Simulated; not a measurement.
# Run report: MgI₂, geometry relaxation (part 1 of 2)

System: MgI₂ (3 atoms in the cell).
Method: DFT PBE, scalar-relativistic, plane waves, PAW, no spin polarisation.

The structure was made by a generator, so it may or may not be a known phase. Figures and captions count atoms from 1; the log counts them from 0 in places.

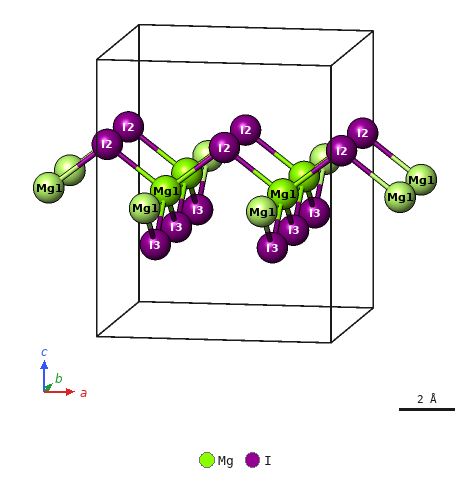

**Figure 1.** The input geometry (ball-and-stick view of the 2 × 2 repeat of the cell, with the vacuum cut short, seen slightly off an axis; neighbours outside the cell are drawn fainter; atoms are numbered from 1 in the order of the input).

The input
```yaml
crystal:
  lattice:
    - [4.401817, 0.0, 0.0]
    - [0.0, 4.401817, 0.0]
    - [0.0, 0.0, 29.934518]
  atoms:
    - { symbol: Mg, position: [0.5, 0.5, 0.300656] }
    - { symbol: I, position: [0.0, 0.5, 0.356809] }
    - { symbol: I, position: [0.5, 0.0, 0.244503] }
  periodic: [true, true, false]
basis:
  ecutwfc: 420
kpoints:
  mp_grid: { grid: [6, 6, 1] }
hamiltonian:
  xc: pbe
scf:
  occupations: { method: fixed }
output:
  forces: true
  stress: true
  eigenvalues: true
  write_density: true
  write_potential: true
  elf: true
  volumetric_format: npy
relax:
  adjacent_minimum: "off"
  f_tol: 0.001
  max_steps: 60
  cell: { stress_2d_tol: 0.005 }
```

Hardware: 1 thread of Arm Neoverse V2, 24 GiB of memory available, shared host.

Run as:
```bash
dft run input.yaml --threads 1 --pin off --max-ram 3072MiB --backend cpu --events-out ev --progress --plain --runs-dir out
```

Output
```
Engine: dft, aarch64-unknown-linux-gnu
Pseudopotentials: kind: paw
Pseudopotential: Mg, paw, valence charge 10, recommended cutoff 420 eV (normal), Mg.paw
Pseudopotential: I, paw, valence charge 17, recommended cutoff 420 eV (normal), I.paw
Functional definition: PBE
  parameter kappa = 0.804
  parameter beta = 0.06672455060314922
  exchange = pbe_x(kappa = kappa, mu = beta*pi^2/3)
  correlation = pbe_c(beta = beta)
Crystal: 3 atoms, lattice volume = 580.011 Å³
Basis set: ecut = 420 eV, 11437 PW (Γ), exchange–correlation on 60×60×432 points (8 copies of the dense FFT grid, shifted against one another)
Bands: 27, of which v1, the nominal top of the filled ones, is band 22 counted from 1 (21 counted from 0)
Symmetry: 8 space group operations
Space group: P-4m2 (ITA 115), of the structure as read, at distance tolerance 8.3e-5 Å
k-points: 10 of 36
Non-local potential: Mg, projectors of the file, l = 0: 3, l = 1: 2, l = 2: 1
Non-local potential: I, projectors of the file, l = 0: 2, l = 1: 2, l = 2: 2, l = 3: 2
PAW form: soft (Blöchl's): semilocal exchange-correlation on the pseudo side does not see the compensation charge
PAW one-centre angular grid: Mg, 110 points (default); XC on 64 Gauss nodes
PAW one-centre angular grid: I, 590 points (default); XC on 64 Gauss nodes
Initial density: superposition of atomic densities (neutral atoms: chi_scale 0, normalization atom), corrected by the library's trained network
Initial wavefunctions: pseudopotential atomic-orbital guess
Functional: x = pbe(κ = 0.804, μ = 0.2195149727645171), c = pbe(β = 0.06672455060314922)
SCF iter   1: F=—  HF=-16952.693600 eV  |F-HF|=—  |Δ(HF+E_count)|=         —  Δρ=3.44e-4  dr2=9.20e-4  ethr=1.77e-3  ⟨swp⟩=9.0  Hψ=1415  notcnv=0  defer=26
preconditioner: auto → Resta (q_TF=auto, 1.775 Å⁻¹)  ε∞=1.4  [insulator: Δε(μ)=3.581 eV  Ē_g=9.722 eV  n_scr=60 (ndim 8)  ℏωp=6.2 eV  f_vac=0.768  ε∞_Penn≈1.4  vacuum switching on, ρ_ref=6.9e-3 e/Å³]
SCF iter   2: F=—  HF=-16952.692572 eV  |F-HF|=—  |Δ(HF+E_count)|=   1.03e-3  Δρ=1.68e-4  dr2=3.74e-4  ethr=2.09e-6  ⟨swp⟩=5.1  Hψ=798  notcnv=0  defer=30
SCF iter   3: F=—  HF=-16952.692864 eV  |F-HF|=—  |Δ(HF+E_count)|=   2.92e-4  Δρ=8.50e-5  dr2=6.04e-5  ethr=8.50e-7  ⟨swp⟩=4.2  Hψ=572  notcnv=0  defer=30
SCF iter   4: F=—  HF=-16952.692978 eV  |F-HF|=—  |Δ(HF+E_count)|=   1.14e-4  Δρ=2.82e-5  dr2=5.83e-6  ethr=1.37e-7  ⟨swp⟩=3.0  Hψ=540  notcnv=0  defer=30
SCF iter   5: F=—  HF=-16952.692995 eV  |F-HF|=—  |Δ(HF+E_count)|=   1.65e-5  Δρ=8.64e-6  dr2=4.15e-7  ethr=1.32e-8  ⟨swp⟩=2.1  Hψ=336  notcnv=0  defer=30
iter 6 did not close the SCF: its close was put off until two iterations running show no level that it waits for move by more than its bar (scf_convergence_deferred on its scf_iter line)
SCF iter   6: F=-16952.692996 eV  HF=-16952.692996 eV  |F-HF|=6.03e-8  |Δ(HF+E_count)|=   1.01e-6  Δρ=1.65e-6  dr2=2.05e-8  ethr=2.27e-10  ⟨swp⟩=36.3  Hψ=3240  notcnv=0
iter 7 did not close the SCF: its close was put off until two iterations running show no level that it waits for move by more than its bar (scf_convergence_deferred on its scf_iter line)
SCF iter   7: F=-16952.692996 eV  HF=-16952.692996 eV  |F-HF|=1.17e-8  |Δ(HF+E_count)|=   5.76e-8  Δρ=3.87e-7  dr2=1.56e-9  ethr=4.66e-11  ⟨swp⟩=11.5  Hψ=1866  notcnv=0
SCF iter   8: F=-16952.692996 eV  HF=-16952.692996 eV  |F-HF|=4.73e-10  |Δ(HF+E_count)|=   1.19e-8  Δρ=6.15e-8  dr2=1.85e-11  ethr=3.56e-12  ⟨swp⟩=10.4  Hψ=1671  notcnv=0
SCF 1 converged in 8 iterations: F = -16952.692996 eV  dr2 = 1.85e-11
  greatest PAW one-centre occupation: 1.000 electrons in one spin orbital (limit 2), on the Mg atom at site 0 (counted from 0), in its partial waves of l = 0
relax step   1: F+E_penalty+E_count = -16952.69299598 eV  Δ(F+E_penalty+E_count) = +0.000e0 eV  max|allowed force component| = 3.934e-3 eV/Å  Δτ_max = 0.0000 Å  P = -0.013 N/m  Ω = 580.011 Å³  fix = [c, alpha, beta]  reactions: c -0.000 N/m  (8 SCF iters, dr2 threshold 1.00e-7 eV, accepted)
Crystal: 3 atoms, lattice volume = 579.651 Å³
Initial density: handed on by an earlier stage of this run
Initial wavefunctions: those handed on with the density
iter 1 solved again at ethr=1.75e-8 eV; its pass at ethr=3.10e-3 eV (dr2=7.71e-6 eV) is discarded
SCF iter   1: F=—  HF=-16952.692997 eV  |F-HF|=—  |Δ(HF+E_count)|=         —  Δρ=3.12e-5  dr2=6.09e-6  ethr=1.75e-8  ⟨swp⟩=3.0  Hψ=1226  notcnv=0  defer=30
preconditioner: auto → Resta (q_TF=auto, 1.775 Å⁻¹)  ε∞=1.4  [insulator: Δε(μ)=3.571 eV  Ē_g=9.646 eV  n_scr=60 (ndim 8)  ℏωp=6.2 eV  f_vac=0.768  ε∞_Penn≈1.4  vacuum switching on, ρ_ref=6.7e-3 e/Å³]
SCF iter   2: F=—  HF=-16952.693000 eV  |F-HF|=—  |Δ(HF+E_count)|=   3.40e-6  Δρ=1.45e-5  dr2=8.68e-7  ethr=1.38e-8  ⟨swp⟩=2.4  Hψ=358  notcnv=0  defer=29
SCF iter   3: F=—  HF=-16952.693017 eV  |F-HF|=—  |Δ(HF+E_count)|=   1.70e-5  Δρ=7.15e-6  dr2=1.96e-7  ethr=1.97e-9  ⟨swp⟩=2.9  Hψ=423  notcnv=0  defer=28
SCF iter   4: F=—  HF=-16952.693017 eV  |F-HF|=—  |Δ(HF+E_count)|=   2.09e-8  Δρ=7.42e-7  dr2=2.73e-9  ethr=4.45e-10  ⟨swp⟩=2.0  Hψ=321  notcnv=0  defer=28
SCF iter   5: F=-16952.693017 eV  HF=-16952.693017 eV  |F-HF|=4.66e-10  |Δ(HF+E_count)|=   4.77e-9  Δρ=1.69e-7  dr2=1.84e-10  ethr=2.20e-12  ⟨swp⟩=18.2  Hψ=2353  notcnv=0
SCF 2 converged in 5 iterations: F = -16952.693017 eV  dr2 = 1.84e-10
relax step   2: F+E_penalty+E_count = -16952.69301739 eV  Δ(F+E_penalty+E_count) = -2.141e-5 eV  max|allowed force component| = 1.327e-3 eV/Å  Δτ_max = 0.0019 Å  P = -0.017 N/m  Ω = 579.651 Å³  energy of the carried Pulay correction = +5.194e-6 eV  fix = [c, alpha, beta]  reactions: c -0.000 N/m  (5 SCF iters, dr2 threshold 9.67e-10 eV, accepted)
Crystal: 3 atoms, lattice volume = 579.194 Å³
Basis set: ecut = 420 eV, 11421 PW (Γ), exchange–correlation on 60×60×432 points (8 copies of the dense FFT grid, shifted against one another)
iter 1 solved again at ethr=7.46e-9 eV; its pass at ethr=3.10e-3 eV (dr2=3.28e-6 eV) is discarded
SCF iter   1: F=—  HF=-16952.693030 eV  |F-HF|=—  |Δ(HF+E_count)|=         —  Δρ=1.78e-5  dr2=1.73e-6  ethr=7.46e-9  ⟨swp⟩=3.9  Hψ=1395  notcnv=0  defer=30
preconditioner: auto → Resta (q_TF=auto, 1.776 Å⁻¹)  ε∞=1.4  [insulator: Δε(μ)=3.570 eV  Ē_g=9.646 eV  n_scr=60 (ndim 8)  ℏωp=6.2 eV  f_vac=0.768  ε∞_Penn≈1.4  vacuum switching on, ρ_ref=6.7e-3 e/Å³]
SCF iter   2: F=—  HF=-16952.693034 eV  |F-HF|=—  |Δ(HF+E_count)|=   4.25e-6  Δρ=8.66e-6  dr2=3.27e-7  ethr=3.93e-9  ⟨swp⟩=2.0  Hψ=317  notcnv=0  defer=30
SCF iter   3: F=—  HF=-16952.693034 eV  |F-HF|=—  |Δ(HF+E_count)|=   3.79e-8  Δρ=3.16e-6  dr2=1.02e-7  ethr=7.44e-10  ⟨swp⟩=3.3  Hψ=510  notcnv=0  defer=30
SCF iter   4: F=—  HF=-16952.693034 eV  |F-HF|=—  |Δ(HF+E_count)|=   4.91e-9  Δρ=6.43e-7  dr2=1.96e-9  ethr=2.33e-10  ⟨swp⟩=3.3  Hψ=512  notcnv=0  defer=30
SCF iter   5: F=-16952.693034 eV  HF=-16952.693034 eV  |F-HF|=1.96e-10  |Δ(HF+E_count)|=   3.77e-9  Δρ=1.21e-7  dr2=7.59e-11  ethr=1.00e-12  ⟨swp⟩=17.7  Hψ=2265  notcnv=0
SCF 3 converged in 5 iterations: F = -16952.693034 eV  dr2 = 7.59e-11
relax step   3: F+E_penalty+E_count = -16952.69303396 eV  Δ(F+E_penalty+E_count) = -1.656e-5 eV  max|allowed force component| = 2.523e-3 eV/Å  Δτ_max = 0.0011 Å  P = -0.013 N/m  Ω = 579.194 Å³  energy of the carried Pulay correction = +1.178e-5 eV  fix = [c, alpha, beta]  reactions: c -0.000 N/m  (5 SCF iters, dr2 threshold 4.00e-10 eV, accepted)
Crystal: 3 atoms, lattice volume = 578.708 Å³
iter 1 solved again at ethr=4.14e-9 eV; its pass at ethr=3.10e-3 eV (dr2=1.82e-6 eV) is discarded
SCF iter   1: F=—  HF=-16952.693044 eV  |F-HF|=—  |Δ(HF+E_count)|=         —  Δρ=8.08e-6  dr2=8.56e-7  ethr=4.14e-9  ⟨swp⟩=4.5  Hψ=1441  notcnv=0  defer=10
preconditioner: auto → Resta (q_TF=auto, 1.776 Å⁻¹)  ε∞=1.4  [insulator: Δε(μ)=3.572 eV  Ē_g=9.648 eV  n_scr=60 (ndim 8)  ℏωp=6.2 eV  f_vac=0.768  ε∞_Penn≈1.4  vacuum switching on, ρ_ref=6.8e-3 e/Å³]
SCF iter   2: F=—  HF=-16952.693048 eV  |F-HF|=—  |Δ(HF+E_count)|=   3.71e-6  Δρ=4.02e-6  dr2=1.63e-7  ethr=1.95e-9  ⟨swp⟩=3.0  Hψ=502  notcnv=0  defer=10
SCF iter   3: F=—  HF=-16952.693048 eV  |F-HF|=—  |Δ(HF+E_count)|=   1.40e-8  Δρ=1.90e-6  dr2=3.05e-8  ethr=3.70e-10  ⟨swp⟩=2.8  Hψ=485  notcnv=0  defer=10
SCF iter   4: F=—  HF=-16952.693048 eV  |F-HF|=—  |Δ(HF+E_count)|=   1.47e-8  Δρ=3.81e-7  dr2=9.69e-10  ethr=6.92e-11  ⟨swp⟩=2.3  Hψ=344  notcnv=0  defer=10
iter 5 did not close the SCF: its close was put off until two iterations running show no level that it waits for move by more than its bar (scf_convergence_deferred on its scf_iter line)
SCF iter   5: F=-16952.693048 eV  HF=-16952.693048 eV  |F-HF|=1.02e-10  |Δ(HF+E_count)|=   1.91e-9  Δρ=5.45e-8  dr2=1.45e-11  ethr=1.00e-12  ⟨swp⟩=16.5  Hψ=2182  notcnv=0
iter 6 did not close the SCF: its close was put off until two iterations running show no level that it waits for move by more than its bar (scf_convergence_deferred on its scf_iter line)
SCF iter   6: F=-16952.693048 eV  HF=-16952.693048 eV  |F-HF|=5.46e-11  |Δ(HF+E_count)|=  7.28e-11  Δρ=1.28e-8  dr2=7.13e-13  ethr=1.00e-12  ⟨swp⟩=5.8  Hψ=1275  notcnv=0
SCF iter   7: F=-16952.693048 eV  HF=-16952.693048 eV  |F-HF|=3.64e-11  |Δ(HF+E_count)|=    0.00e0  Δρ=3.24e-9  dr2=8.82e-14  ethr=1.00e-12  ⟨swp⟩=4.9  Hψ=1054  notcnv=0
SCF 4 converged in 7 iterations: F = -16952.693048 eV  dr2 = 8.82e-14
relax step   4: F+E_penalty+E_count = -16952.69304798 eV  Δ(F+E_penalty+E_count) = -1.403e-5 eV  max|allowed force component| = 1.957e-4 eV/Å  Δτ_max = 0.0002 Å  P = -0.002 N/m  Ω = 578.708 Å³  energy of the carried Pulay correction = +1.879e-5 eV  fix = [c, alpha, beta]  reactions: c -0.000 N/m  (7 SCF iters, accepted)
Initial wavefunctions: pseudopotential atomic-orbital guess (no wavefunctions were taken with the density)
iter 1 solved again at ethr=1.00e-6 eV; its pass at ethr=3.10e-3 eV (dr2=4.40e-4 eV) is discarded
SCF iter   1: F=—  HF=-16952.693013 eV  |F-HF|=—  |Δ(HF+E_count)|=         —  Δρ=1.54e-6  dr2=1.11e-8  ethr=1.00e-6  ⟨swp⟩=5.5  Hψ=2272  notcnv=0  defer=30
eigensolver tolerance schedule: the retry pair's looser diagonalisation over-reported the residual by 39712.70 of it (diagonalisation noise at an unbounded share of the residual, at the tolerance the schedule requests for it); recorded, not acted on — ethr = c·dr2/N_el stays at c = 1.0e-1
preconditioner: auto → Resta (q_TF=auto, 1.776 Å⁻¹)  ε∞=1.4  [insulator: Δε(μ)=3.572 eV  Ē_g=9.736 eV  n_scr=60 (ndim 8)  ℏωp=6.2 eV  f_vac=0.768  ε∞_Penn≈1.4  vacuum switching on, ρ_ref=6.9e-3 e/Å³]
SCF iter   2: F=—  HF=-16952.693032 eV  |F-HF|=—  |Δ(HF+E_count)|=   1.87e-5  Δρ=7.71e-7  dr2=5.16e-9  ethr=2.52e-11  ⟨swp⟩=5.1  Hψ=833  notcnv=0  defer=30
SCF iter   3: F=—  HF=-16952.693032 eV  |F-HF|=—  |Δ(HF+E_count)|=  9.28e-10  Δρ=4.57e-7  dr2=1.45e-9  ethr=1.17e-11  ⟨swp⟩=2.0  Hψ=313  notcnv=0  defer=30
SCF iter   4: F=—  HF=-16952.693032 eV  |F-HF|=—  |Δ(HF+E_count)|=  2.66e-10  Δρ=1.12e-7  dr2=5.80e-11  ethr=3.30e-12  ⟨swp⟩=2.2  Hψ=342  notcnv=0  defer=30
SCF iter   5: F=—  HF=-16952.693032 eV  |F-HF|=—  |Δ(HF+E_count)|=  5.82e-11  Δρ=4.22e-8  dr2=2.01e-11  ethr=1.32e-13 (applied; sched 1.00e-12)  ⟨swp⟩=4.0  Hψ=535  notcnv=0  defer=30
SCF iter   6: F=—  HF=-16952.693032 eV  |F-HF|=—  |Δ(HF+E_count)|=  1.09e-11  Δρ=1.41e-8  dr2=1.89e-12  ethr=4.56e-14 (applied; sched 1.00e-12)  ⟨swp⟩=3.1  Hψ=525  notcnv=0  defer=30
SCF iter   7: F=—  HF=-16952.693032 eV  |F-HF|=—  |Δ(HF+E_count)|=  2.18e-11  Δρ=5.90e-9  dr2=2.08e-13  ethr=4.30e-15 (applied; sched 1.00e-12)  ⟨swp⟩=2.2  Hψ=344  notcnv=0  defer=30
SCF iter   8: F=-16952.693032 eV  HF=-16952.693032 eV  |F-HF|=4.00e-11  |Δ(HF+E_count)|=  4.73e-11  Δρ=2.47e-9  dr2=4.00e-14  ethr=1.00e-12  ⟨swp⟩=27.1  Hψ=2133  notcnv=0
SCF 5 converged in 8 iterations: F = -16952.693032 eV  dr2 = 4.00e-14
relax step   5: F+E_penalty+E_count = -16952.69303187 eV  Δ(F+E_penalty+E_count) = +1.612e-5 eV  max|allowed force component| = 1.987e-4 eV/Å  Δτ_max = 0.0000 Å  P = -0.002 N/m  Ω = 578.708 Å³  fix = [c, alpha, beta]  reactions: c -0.000 N/m  stress off target by 1.79e-3 N/m on what of the cell is left free  SCF on the basis re-selected at this cell (its energy is not comparable with the rows above)  (8 SCF iters)
```

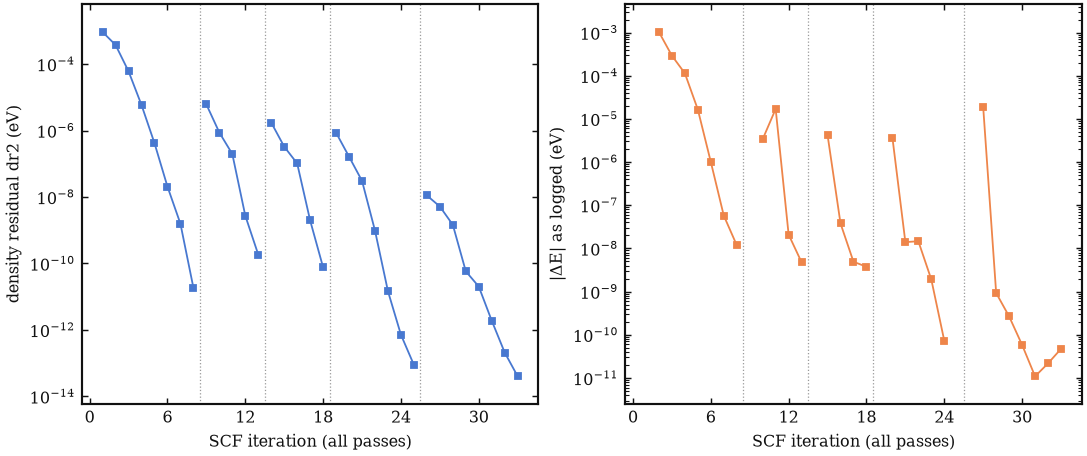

**Figure 2.** Convergence of the self-consistent field: density residual dr2 and size of the energy change against the SCF iteration. The dotted lines part the SCF passes of the relaxation: geometry steps, rejected trials and re-solves on a re-selected basis. The 5 passes take 5 to 8 iterations each, 33 in all.

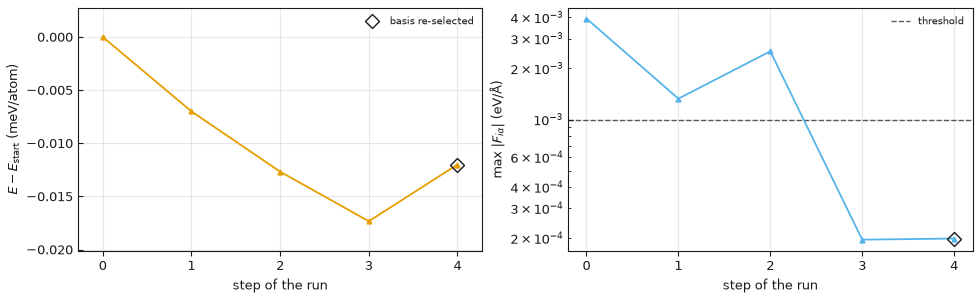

**Figure 3.** Progress of the relaxation, step by step (the first geometry is step 0 here and step 1 in the log). The atoms keep their places relative to the cell (all moves are under 0.005 Å). After 3 geometry steps the energy has fallen by next to nothing (0.0 meV per atom). Largest force component: 0.0039 eV/Å at the start, 0.0002 eV/Å at the end. A last SCF at the same geometry on a re-selected plane-wave basis shifts the energy by +0.0 meV per atom.

Run time: the PBE cell relaxation behind this (3 atoms in its input) took 70 s of wall time on one thread of Arm Neoverse V2. The machine was shared, and the program was a development build.
